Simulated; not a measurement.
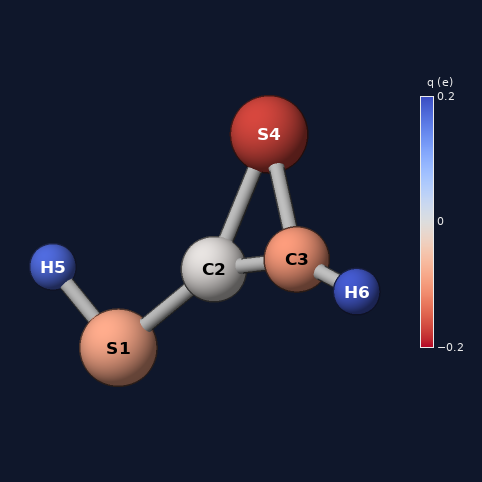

Atoms are coloured by their Mulliken charges. Computed geometry: PBE0-D4/def2-TZVP optimisation. No frequency run is at hand to confirm it as a minimum. Level of theory: RKS PBE0-D4/def2-TZVP.

List the Mulliken charges.

```json
{"atom": "S1", "value (e)": "−0.09"}
{"atom": "C2", "value (e)": "0.00"}
{"atom": "C3", "value (e)": "−0.10"}
{"atom": "S4", "value (e)": "−0.17"}
{"atom": "H5", "value (e)": "0.17"}
{"atom": "H6", "value (e)": "0.19"}
```

Mulliken values depend strongly on the basis set and can even reverse the polarity of a bond.

Time and hardware: a run of the PBE0-D4/def2-TZVP calculation behind this (6 atoms in its input) took 49 s of wall time on 2 threads of Intel Xeon Platinum 8259CL. The host was shared, and the program was a development build.
